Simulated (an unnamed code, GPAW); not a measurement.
**Geometry or basis: what sets the conductance of CN in line between two Rh chains**

Aim: the conductance of CN in line between two Rh chains after relaxation, and whether geometry, basis or functional moves it most.

Program: GPAW 26.7.0 and the unnamed code. Level of theory: unnamed-code plane waves; relaxation of the junction with the lead ends held; PAW set soft_1, in the first sound run; inputs show where later runs differ. Results are calculated unless marked as measured.

**1. Starting point**

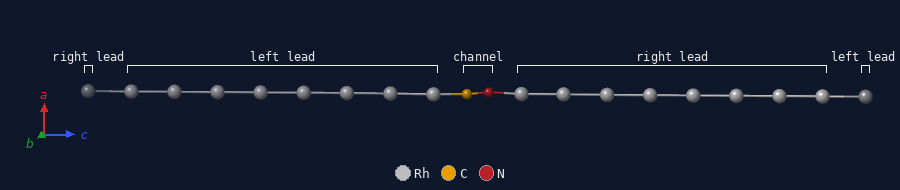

Start, viewed from the side, with the c axis across the page; rhodium light grey, carbon orange, nitrogen red. Some periodic images of atoms are drawn too.

The cell holds 18 atoms: 16 Rh, 1 C and 1 N. Its edges and angles: a = 9.000 Å, b = 9.000 Å, c = 39.187 Å, α = 90.0°, β = 90.0°, γ = 90.0°. Regions: left lead, 8 atoms (8 Rh); channel, 2 atoms (1 C and 1 N); right lead, 8 atoms (8 Rh). Vacuum lies along a and b. The structure is stacked along c, and the current runs across the ab planes.

**2. Relaxing the atoms**

Transmission follows bond lengths closely, so the atoms between the held lead ends are relaxed first, from a slightly shaken start that lets symmetry break.

Input file input.yaml:

```yaml
crystal:
  lattice:
    - [9.0, 0.0, 0.0]
    - [0.0, 9.0, 0.0]
    - [0.0, 0.0, 39.1873]
  atoms:
    - { symbol: Rh, position: [0.5, 0.5, 0.0293462423] }
    - { symbol: Rh, position: [0.5, 0.5, 0.0880387268] }
    - { symbol: Rh, position: [0.5, 0.5, 0.1467312114] }
    - { symbol: Rh, position: [0.5, 0.5, 0.2054236959] }
    - { symbol: Rh, position: [0.5, 0.5, 0.2641161805] }
    - { symbol: Rh, position: [0.5, 0.5, 0.3228086651] }
    - { symbol: Rh, position: [0.4985588666, 0.4962330108, 0.3820170134] }
    - { symbol: Rh, position: [0.4963072847, 0.5067130519, 0.440901092] }
    - { symbol: C, position: [0.4988024569, 0.5019017191, 0.4864853581] }
    - { symbol: "N", position: [0.5094465647, 0.4969224511, 0.5161787674] }
    - { symbol: Rh, position: [0.5017258021, 0.4990681632, 0.5606425027] }
    - { symbol: Rh, position: [0.5016892477, 0.5035874695, 0.6180962462] }
    - { symbol: Rh, position: [0.5, 0.5, 0.6771913349] }
    - { symbol: Rh, position: [0.5, 0.5, 0.7358838195] }
    - { symbol: Rh, position: [0.5, 0.5, 0.7945763041] }
    - { symbol: Rh, position: [0.5, 0.5, 0.8532687886] }
    - { symbol: Rh, position: [0.5, 0.5, 0.9119612732] }
    - { symbol: Rh, position: [0.5, 0.5, 0.9706537577] }
kpoints:
  mp_grid: { grid: [1, 1, 2] }
hamiltonian:
  xc: pbe
  pseudopotentials: { kind: paw, paw: { folder: soft_1 } }
scf:
  occupations: { method: fermi_dirac, width: 0.1 }
relax:
  f_tol: 0.03
  max_steps: 80
  constraints: [{ sites: [0, 1, 2, 3, 4, 5, 12, 13, 14, 15, 16, 17] }]
```

Started as:

```console
$ dft run input.yaml --threads 4 --pin off --max-ram 8192MiB --backend cpu --events-out ev --progress --plain --runs-dir out
```

Numbers of over 12 decimals in the logs are rounded to 6 here.

What it wrote:

```text
Engine: dft, aarch64-unknown-linux-gnu
Pseudopotentials: kind: paw
Pseudopotential: Rh, paw, valence charge 17, recommended cutoff 420 eV (normal), soft_1/Rh.paw
Pseudopotential: C, paw, valence charge 4, recommended cutoff 420 eV (normal), soft_1/C.paw
Pseudopotential: N, paw, valence charge 5, recommended cutoff 420 eV (normal), soft_1/N.paw
Functional definition: PBE
  parameter kappa = 0.804
  parameter beta = 0.066725
  exchange = pbe_x(kappa = kappa, mu = beta*pi^2/3)
  correlation = pbe_c(beta = beta)
Crystal: 18 atoms, lattice volume = 3174.171 Å³
Basis set: ecut = 420 eV, 61927 PW (Γ), exchange–correlation on 128×128×540 points (8 copies of the dense FFT grid, shifted against one another)
Bands: 169, of which v1, the nominal top of the filled ones, is band 141 counted from 1 (140 counted from 0)
Symmetry: 1 space group operations
Space group: P1 (ITA 1), of the structure as read, at distance tolerance 1.5e-4 Å
k-points: 2
Non-local potential: Rh, projectors of the file, l = 0: 3, l = 1: 2, l = 2: 2, l = 3: 1
Non-local potential: C, projectors of the file, l = 0: 2, l = 1: 2, l = 2: 1
Non-local potential: N, projectors of the file, l = 0: 2, l = 1: 2, l = 2: 1
PAW form: soft (Blöchl's): semilocal exchange-correlation on the pseudo side does not see the compensation charge
PAW one-centre angular grid: Rh, 590 points (default); XC on 64 Gauss nodes
PAW one-centre angular grid: C, 110 points (default); XC on 64 Gauss nodes
PAW one-centre angular grid: N, 110 points (default); XC on 64 Gauss nodes
Initial density: superposition of atomic densities (neutral atoms: chi_scale 0, normalization atom)
Initial wavefunctions: pseudopotential atomic-orbital guess
Functional: x = pbe(κ = 0.804, μ = 0.219515), c = pbe(β = 0.066725)
SCF iter   1: F=—  HF=-103034.484963 eV  |F-HF|=—  |Δ(HF+E_count)|=         —  Δρ=2.99e-2  dr2=2.71e1  ethr=3.10e-3  ⟨swp⟩=6.0  Hψ=1247  notcnv=0
preconditioner: auto → LDOS  [metal: Δε(μ)=0.003 eV  Ē_g=3.645 eV  σ=0.100 eV  W_gap=0.01  n_scr=330 (ndim 8)  ℏωp=8.1 eV  f_vac=0.752  D(μ)=32.17/eV (n_scr^D=120)  β→1.0]
SCF iter   2: F=—  HF=-103030.186566 eV  |F-HF|=—  |Δ(HF+E_count)|=    4.30e0  Δρ=1.86e-2  dr2=7.15e0  ethr=3.10e-3  ⟨swp⟩=3.0  Hψ=928  notcnv=0  defer=4
SCF iter   3: F=—  HF=-103028.886831 eV  |F-HF|=—  |Δ(HF+E_count)|=    1.30e0  Δρ=5.69e-3  dr2=9.69e-1  ethr=2.54e-3  ⟨swp⟩=2.0  Hψ=566  notcnv=0  defer=6
SCF iter   4: F=—  HF=-103028.718042 eV  |F-HF|=—  |Δ(HF+E_count)|=   1.69e-1  Δρ=1.25e-3  dr2=7.89e-2  ethr=3.45e-4  ⟨swp⟩=2.0  Hψ=675  notcnv=0  defer=6
SCF iter   5: F=—  HF=-103028.714733 eV  |F-HF|=—  |Δ(HF+E_count)|=   3.31e-3  Δρ=5.76e-4  dr2=2.09e-2  ethr=2.81e-5  ⟨swp⟩=2.0  Hψ=531  notcnv=0  defer=6
SCF iter   6: F=—  HF=-103028.715341 eV  |F-HF|=—  |Δ(HF+E_count)|=   6.08e-4  Δρ=2.53e-4  dr2=4.64e-3  ethr=7.44e-6  ⟨swp⟩=2.0  Hψ=381  notcnv=0  defer=6
SCF iter   7: F=—  HF=-103028.715359 eV  |F-HF|=—  |Δ(HF+E_count)|=   1.80e-5  Δρ=1.21e-4  dr2=1.16e-3  ethr=1.65e-6  ⟨swp⟩=1.0  Hψ=336  notcnv=0  defer=6
SCF iter   8: F=—  HF=-103028.715402 eV  |F-HF|=—  |Δ(HF+E_count)|=   4.24e-5  Δρ=4.40e-5  dr2=9.81e-5  ethr=4.12e-7  ⟨swp⟩=1.5  Hψ=333  notcnv=0  defer=6
SCF iter   9: F=—  HF=-103028.715414 eV  |F-HF|=—  |Δ(HF+E_count)|=   1.22e-5  Δρ=2.18e-5  dr2=3.03e-5  ethr=8.01e-9  ⟨swp⟩=5.0  Hψ=1050  notcnv=0
SCF iter  10: F=-103028.715410 eV  HF=-103028.715415 eV  |F-HF|=5.03e-6  |Δ(HF+E_count)|=   1.32e-6  Δρ=1.00e-5  dr2=5.79e-6  ethr=8.01e-9  ⟨swp⟩=4.0  Hψ=928  notcnv=0
SCF 1 converged in 10 iterations: F = -103028.715410 eV  dr2 = 5.79e-6
  greatest PAW one-centre occupation: 1.000 electrons in one spin orbital (limit 2), on the Rh atom at site 5 (counted from 0), in its partial waves of l = 0
relax step   1: F+E_penalty+E_count = -103028.71541023 eV  Δ(F+E_penalty+E_count) = +0.000e0 eV  max|allowed force component| = 4.938e0 eV/Å  Δτ_max = 0.0000 Å  (10 SCF iters, dr2 threshold 2.25e-5 eV, accepted)
Initial density: handed on by an earlier stage of this run
Initial wavefunctions: those handed on with the density
iter 1 solved again at ethr=1.35e-4 eV; its pass at ethr=3.10e-3 eV (dr2=3.80e-1 eV) is discarded
SCF iter   1: F=—  HF=-103029.333873 eV  |F-HF|=—  |Δ(HF+E_count)|=         —  Δρ=4.57e-3  dr2=3.79e-1  ethr=1.35e-4  ⟨swp⟩=1.0  Hψ=1304  notcnv=0  defer=6
preconditioner: auto → LDOS  [metal: Δε(μ)=0.115 eV  Ē_g=3.498 eV  σ=0.100 eV  W_gap=0.27  n_scr=330 (ndim 8)  ℏωp=8.1 eV  f_vac=0.772  D(μ)=46.39/eV (n_scr^D=248)  β→1.0]
SCF iter   2: F=—  HF=-103029.287058 eV  |F-HF|=—  |Δ(HF+E_count)|=   4.68e-2  Δρ=2.17e-3  dr2=1.25e-1  ethr=1.35e-4  ⟨swp⟩=2.0  Hψ=631  notcnv=0  defer=6
SCF iter   3: F=—  HF=-103029.265141 eV  |F-HF|=—  |Δ(HF+E_count)|=   2.19e-2  Δρ=7.39e-4  dr2=2.77e-2  ethr=4.44e-5  ⟨swp⟩=2.0  Hψ=587  notcnv=0  defer=6
SCF iter   4: F=—  HF=-103029.264004 eV  |F-HF|=—  |Δ(HF+E_count)|=   1.14e-3  Δρ=1.70e-4  dr2=1.76e-3  ethr=9.86e-6  ⟨swp⟩=1.0  Hψ=364  notcnv=0  defer=6
SCF iter   5: F=—  HF=-103029.263988 eV  |F-HF|=—  |Δ(HF+E_count)|=   1.64e-5  Δρ=7.73e-5  dr2=3.16e-4  ethr=6.26e-7  ⟨swp⟩=2.0  Hψ=459  notcnv=0  defer=6
SCF iter   6: F=-103029.263974 eV  HF=-103029.263998 eV  |F-HF|=2.39e-5  |Δ(HF+E_count)|=   1.06e-5  Δρ=2.59e-5  dr2=3.28e-5  ethr=3.56e-8  ⟨swp⟩=4.0  Hψ=1121  notcnv=0
SCF 2 converged in 6 iterations: F = -103029.263974 eV  dr2 = 3.28e-5
  greatest PAW one-centre occupation: 1.000 electrons in one spin orbital (limit 2), on the Rh atom at site 11 (counted from 0), in its partial waves of l = 0
relax step   2: F+E_penalty+E_count = -103029.26397448 eV  Δ(F+E_penalty+E_count) = -5.486e-1 eV  max|allowed force component| = 2.366e0 eV/Å  Δτ_max = 0.1188 Å  (6 SCF iters, dr2 threshold 1.00e-4 eV, accepted)
SCF iter   1: F=—  HF=-103029.676220 eV  |F-HF|=—  |Δ(HF+E_count)|=         —  Δρ=4.96e-3  dr2=5.19e-1  ethr=2.60e-3  ⟨swp⟩=4.0  Hψ=926  notcnv=0  defer=1
preconditioner: auto → LDOS  [metal: Δε(μ)=0.072 eV  Ē_g=3.512 eV  σ=0.100 eV  W_gap=0.18  n_scr=330 (ndim 8)  ℏωp=8.1 eV  f_vac=0.772  D(μ)=44.99/eV (n_scr^D=222)  β→1.0]
SCF iter   2: F=—  HF=-103029.647968 eV  |F-HF|=—  |Δ(HF+E_count)|=   2.83e-2  Δρ=2.88e-3  dr2=2.21e-1  ethr=1.85e-4  ⟨swp⟩=2.0  Hψ=699  notcnv=0  defer=7
SCF iter   3: F=—  HF=-103029.600026 eV  |F-HF|=—  |Δ(HF+E_count)|=   4.79e-2  Δρ=8.93e-4  dr2=3.97e-2  ethr=7.87e-5  ⟨swp⟩=2.0  Hψ=626  notcnv=0  defer=7
SCF iter   4: F=—  HF=-103029.597798 eV  |F-HF|=—  |Δ(HF+E_count)|=   2.23e-3  Δρ=2.54e-4  dr2=3.56e-3  ethr=1.41e-5  ⟨swp⟩=2.0  Hψ=338  notcnv=0  defer=6
SCF iter   5: F=—  HF=-103029.597563 eV  |F-HF|=—  |Δ(HF+E_count)|=   2.35e-4  Δρ=1.09e-4  dr2=7.50e-4  ethr=1.27e-6  ⟨swp⟩=2.0  Hψ=470  notcnv=0  defer=6
SCF iter   6: F=—  HF=-103029.597579 eV  |F-HF|=—  |Δ(HF+E_count)|=   1.61e-5  Δρ=5.29e-5  dr2=1.75e-4  ethr=2.67e-7  ⟨swp⟩=1.0  Hψ=331  notcnv=0  defer=6
SCF iter   7: F=-103029.597543 eV  HF=-103029.597579 eV  |F-HF|=3.54e-5  |Δ(HF+E_count)|=   4.96e-8  Δρ=2.41e-5  dr2=4.11e-5  ethr=3.56e-8  ⟨swp⟩=3.5  Hψ=1098  notcnv=0
SCF 3 converged in 7 iterations: F = -103029.597543 eV  dr2 = 4.11e-5
relax step   3: F+E_penalty+E_count = -103029.59754341 eV  Δ(F+E_penalty+E_count) = -3.336e-1 eV  max|allowed force component| = 2.038e0 eV/Å  Δτ_max = 0.1947 Å  (7 SCF iters, dr2 threshold 1.00e-4 eV, accepted)
[... from here on, the SCF cycles and remarks between the steps are left out ...]
relax step   4: F+E_penalty+E_count = -103029.79791975 eV  Δ(F+E_penalty+E_count) = -2.004e-1 eV  max|allowed force component| = 6.542e-1 eV/Å  Δτ_max = 0.1950 Å  (7 SCF iters, dr2 threshold 1.00e-4 eV, accepted)
relax step   5: F+E_penalty+E_count = -103029.88374219 eV  Δ(F+E_penalty+E_count) = -8.582e-2 eV  max|allowed force component| = 2.571e-1 eV/Å  Δτ_max = 0.1999 Å  (8 SCF iters, dr2 threshold 4.41e-5 eV, accepted)
relax step   6: F+E_penalty+E_count = -103029.90816937 eV  Δ(F+E_penalty+E_count) = -2.443e-2 eV  max|allowed force component| = 1.468e-1 eV/Å  Δτ_max = 0.1693 Å  (8 SCF iters, dr2 threshold 6.81e-6 eV, accepted)
relax step   7: F+E_penalty+E_count = -103029.91121912 eV  Δ(F+E_penalty+E_count) = -3.050e-3 eV  max|allowed force component| = 2.806e-2 eV/Å  Δτ_max = 0.0613 Å  (8 SCF iters, dr2 threshold 3.33e-6 eV, accepted)
relax step   8: F+E_penalty+E_count = -103029.91121937 eV  Δ(F+E_penalty+E_count) = -2.499e-7 eV  max|allowed force component| = 2.809e-2 eV/Å  Δτ_max = 0.0000 Å  (3 SCF iters, accepted)
relax step   9: F+E_penalty+E_count = -103029.91124692 eV  Δ(F+E_penalty+E_count) = -2.756e-5 eV  max|allowed force component| = 6.779e-2 eV/Å  Δτ_max = 0.0980 Å  (10 SCF iters, accepted)
relax step  10: F+E_penalty+E_count = -103029.91081883 eV  Δ(F+E_penalty+E_count) = +4.281e-4 eV  max|allowed force component| = 8.070e-2 eV/Å  Δτ_max = 0.1017 Å  (8 SCF iters, dr2 threshold 4.60e-6 eV, rejected (line search))
SCF iter   1: F=—  HF=-103029.919087 eV  |F-HF|=—  |Δ(HF+E_count)|=         —  Δρ=1.45e-3  dr2=6.51e-2  ethr=2.52e-4  ⟨swp⟩=3.0  Hψ=693  notcnv=0  defer=6
preconditioner: auto → LDOS  [metal: Δε(μ)=0.077 eV  Ē_g=3.448 eV  σ=0.100 eV  W_gap=0.19  n_scr=330 (ndim 8)  ℏωp=8.1 eV  f_vac=0.771  D(μ)=46.81/eV (n_scr^D=248)  β→1.0]
SCF iter   2: F=—  HF=-103029.915209 eV  |F-HF|=—  |Δ(HF+E_count)|=   3.88e-3  Δρ=7.80e-4  dr2=1.86e-2  ethr=2.32e-5  ⟨swp⟩=2.0  Hψ=677  notcnv=0  defer=6
SCF iter   3: F=—  HF=-103029.911088 eV  |F-HF|=—  |Δ(HF+E_count)|=   4.12e-3  Δρ=1.92e-4  dr2=1.50e-3  ethr=6.62e-6  ⟨swp⟩=2.0  Hψ=620  notcnv=0  defer=6
SCF iter   4: F=—  HF=-103029.910969 eV  |F-HF|=—  |Δ(HF+E_count)|=   1.20e-4  Δρ=6.56e-5  dr2=2.08e-4  ethr=5.33e-7  ⟨swp⟩=2.0  Hψ=554  notcnv=0  defer=6
SCF iter   5: F=—  HF=-103029.910949 eV  |F-HF|=—  |Δ(HF+E_count)|=   2.00e-5  Δρ=3.27e-5  dr2=5.64e-5  ethr=7.42e-8  ⟨swp⟩=2.0  Hψ=338  notcnv=0  defer=6
SCF iter   6: F=—  HF=-103029.911968 eV  |F-HF|=—  |Δ(HF+E_count)|=   1.02e-3  Δρ=1.58e-5  dr2=1.46e-5  ethr=2.01e-8  ⟨swp⟩=2.0  Hψ=465  notcnv=0  defer=6
SCF iter   7: F=—  HF=-103029.911969 eV  |F-HF|=—  |Δ(HF+E_count)|=   3.76e-7  Δρ=7.93e-6  dr2=4.13e-6  ethr=5.20e-9  ⟨swp⟩=1.0  Hψ=332  notcnv=0  defer=6
SCF iter   8: F=—  HF=-103029.911969 eV  |F-HF|=—  |Δ(HF+E_count)|=   1.19e-7  Δρ=2.23e-6  dr2=2.33e-7  ethr=1.47e-9  ⟨swp⟩=1.0  Hψ=332  notcnv=0  defer=6
SCF iter   9: F=-103029.911969 eV  HF=-103029.911969 eV  |F-HF|=1.82e-8  |Δ(HF+E_count)|=   1.98e-8  Δρ=1.03e-6  dr2=5.87e-8  ethr=3.56e-11  ⟨swp⟩=4.0  Hψ=1087  notcnv=0
SCF 11 converged in 9 iterations: F = -103029.911969 eV  dr2 = 5.87e-8
relax step  11: F+E_penalty+E_count = -103029.91196869 eV  Δ(F+E_penalty+E_count) = -7.218e-4 eV  max|allowed force component| = 2.820e-2 eV/Å  Δτ_max = 0.0508 Å  (9 SCF iters, accepted)
NSCF: frozen V_eff on 2 k-points
the band table was solved once a step of the walk had ended and its energy, with any forces and stress, was formed, with the checks that follow a solve (1421 applications of the Hamiltonian). They found nothing against the state; the energy, forces and stress were not computed again (output.eigenvalues in the input reference)
SCF converged after 9 iterations
Free energy (F): -103029.911969 eV
Harris-Foulkes:  -103029.911969 eV  (|F-HF|=1.82e-8)
Internal energy: -103028.351765 eV  (E = F + TS)
E sigma→0 (E₀):  -103029.131867 eV
Entropy (-TS):   -1.560204 eV (-86.678 meV/atom)
Fermi energy:    -3.305953 eV
--- Per-component energies (eV) ---
  E_band       = -8106.516550
  E_kinetic    = 8774.985665
  E_local      = -95106.109916  (includes V_loc(G=0)·N_el)
  E_nonlocal   = 4917.290637
  E_hartree    = 41042.430237
  E_xc         = -3264.791387
  E_vxc        = -4085.653928  (∫ρ·V_xc dr)
  E_paw        = -57911.556212  (= ΣΔE_a)
  E_vpaw       = -4691.890077  (= ΣTr[D̂ρ^β])
  E_aug_tail   = 0.002409  (compensation charges beyond the density's cutoff)
  E_ewald      = -1480.603198
  E_smearing   = -1.560204  (= −TS)
  E_closure    = 0.000000  (closes the sum)
  Σ components = -103029.911969   (vs F -103029.911969, Δ=0.00e0)
--- Forces (eV/Å), atoms counted from 1 ---
  atom   1  Rh    -0.00073914    -0.00188192     0.14667759
  atom   2  Rh     0.00042883    -0.00056442    -0.08481366
  atom   3  Rh    -0.00003451     0.00342761    -0.01022426
  atom   4  Rh    -0.00633792     0.02181037    -0.17248681
  atom   5  Rh     0.02287743    -0.10684662     0.32029287
  atom   6  Rh    -0.01644415     0.09876322     0.00827301
  atom   7  Rh     0.00036912    -0.00380582     0.00274066
  atom   8  Rh    -0.00198447     0.00015740     0.01569492
  atom   9  C      0.00362549     0.01628721    -0.02820034
  atom  10  N      0.00016833     0.00016174     0.00011588
  atom  11  Rh    -0.00300352    -0.01147581     0.01816642
  atom  12  Rh    -0.00120499    -0.00101651    -0.00242477
  atom  13  Rh    -0.02090994    -0.12612623    -0.34031581
  atom  14  Rh     0.02977271     0.14307000    -0.00027474
  atom  15  Rh    -0.00698827    -0.02594297     0.32863619
  atom  16  Rh    -0.00017716    -0.00514374    -0.12602253
  atom  17  Rh     0.00004507    -0.00148550    -0.04902762
  atom  18  Rh     0.00055363     0.00055725    -0.02680873
  max |Σ_I F_I| component: 5.47e-5 eV/Å
--- Band table (eV) ---
  k-point 0: bands = [... 137 lower, -3.4366, -3.4261, -3.4094, -3.4078, -3.3205, -3.2432, -3.1402, -3.1002, ... 24 higher]
  k-point 1: bands = [... 137 lower, -3.4105, -3.4102, -3.4010, -3.3898, -3.3498, -3.2414, -3.1983, -3.1042, ... 24 higher]
--- Relaxed structure (11 steps of the walk, 10 accepted, 0 SCFs on fresh bases) ---
  F+E_penalty+E_count = -103029.91196869 eV   max|allowed force component| = 2.820e-2 eV/Å
  atoms:
    - { symbol: Rh, position: [0.5, 0.5, 0.0293462423] }
    - { symbol: Rh, position: [0.5, 0.5, 0.0880387268] }
    - { symbol: Rh, position: [0.5, 0.5, 0.1467312114] }
    - { symbol: Rh, position: [0.5, 0.5, 0.2054236959] }
    - { symbol: Rh, position: [0.5, 0.5, 0.2641161805] }
    - { symbol: Rh, position: [0.5, 0.5, 0.322809] }
    - { symbol: Rh, position: [0.508368, 0.461985, 0.380000] }
    - { symbol: Rh, position: [0.491308, 0.573472, 0.433494] }
    - { symbol: C, position: [0.499909, 0.517131, 0.481716] }
    - { symbol: N, position: [0.502144, 0.501910, 0.511942] }
    - { symbol: Rh, position: [0.500369, 0.477426, 0.564016] }
    - { symbol: Rh, position: [0.507936, 0.536316, 0.619909] }
    - { symbol: Rh, position: [0.5, 0.5, 0.6771913349] }
    - { symbol: Rh, position: [0.5, 0.5, 0.7358838195] }
    - { symbol: Rh, position: [0.5, 0.5, 0.7945763041] }
    - { symbol: Rh, position: [0.5, 0.5, 0.8532687886] }
    - { symbol: Rh, position: [0.5, 0.5, 0.911961] }
    - { symbol: Rh, position: [0.5, 0.5, 0.970654] }
```

Wall time 3.2 min (4 threads of Arm Neoverse V1, shared host); peak memory 4.7 GiB; 13 min of CPU time.

This run has no spin polarisation although its electron count is odd.

Relaxation path:

```
step  energy less that of the first step (eV)  largest force component (eV/Å)
   1                                   0.0000                          4.9377
   2                                  -0.5486                          2.3661
   3                                  -0.8821                          2.0380
   4                                  -1.0825                          0.6542
   5                                  -1.1683                          0.2571
   6                                  -1.1928                          0.1468
   7                                  -1.1958                          0.0281
   8                                  -1.1958                          0.0281
   9                                  -1.1958                          0.0678
  10                                  -1.1954                          0.0807
  11                                  -1.1966                          0.0282
```

Relaxation step 10 was tried and not accepted.

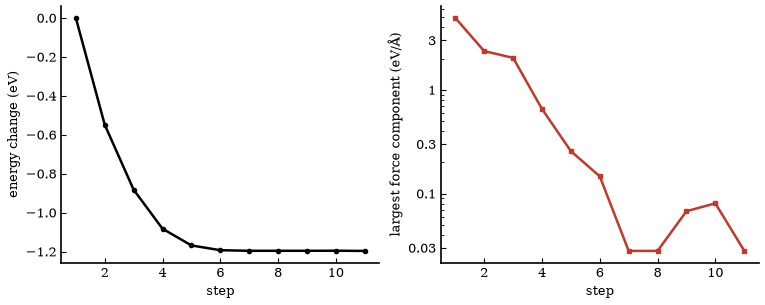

Energy and largest force along the relaxation.

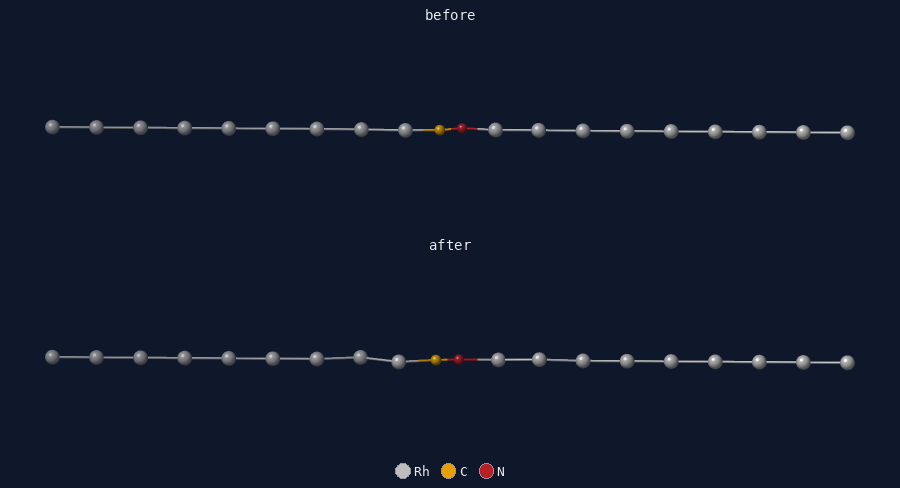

The structure before and after the relaxation, drawn at the same scale.

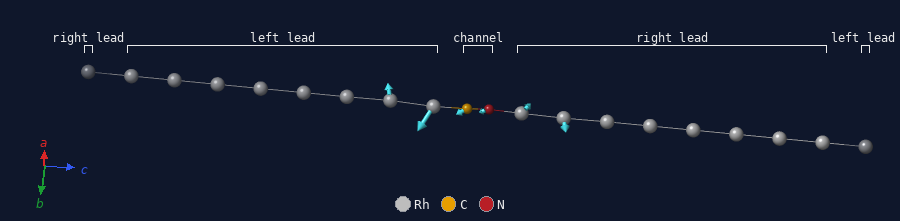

Displacements in the relaxation, exaggerated; the longest in the cell stands for 0.67 Å. Some periodic images of atoms are drawn too.

The atoms that moved most (Å):

```
atom      dx      dy      dz  length
 Rh8  -0.045   0.601  -0.290   0.669
 Rh7   0.088  -0.308  -0.079   0.330
Rh12   0.056   0.295   0.071   0.308
Rh11  -0.012  -0.195   0.132   0.236
  C9   0.010   0.137  -0.187   0.232
 N10  -0.066   0.045  -0.166   0.184
```

Numbers from this step:

```
free energy         : -103029.9120 eV
smearing term TS    : 1.560 eV
symmetry operations : 1
```

The relaxation lowered the energy of the cell by 1.20 eV.

(Continued in part 2 of 3.)

[Logs are printed without paths, hosts, clocks, repeated set-up lines and the standing remarks that a program may print on its own settings, such as how far it seeks lower states.]

[Hosts, paths, dates, database ids (printed as entryN), source tags and the programs' standing remarks are cut or masked in the printed files.]
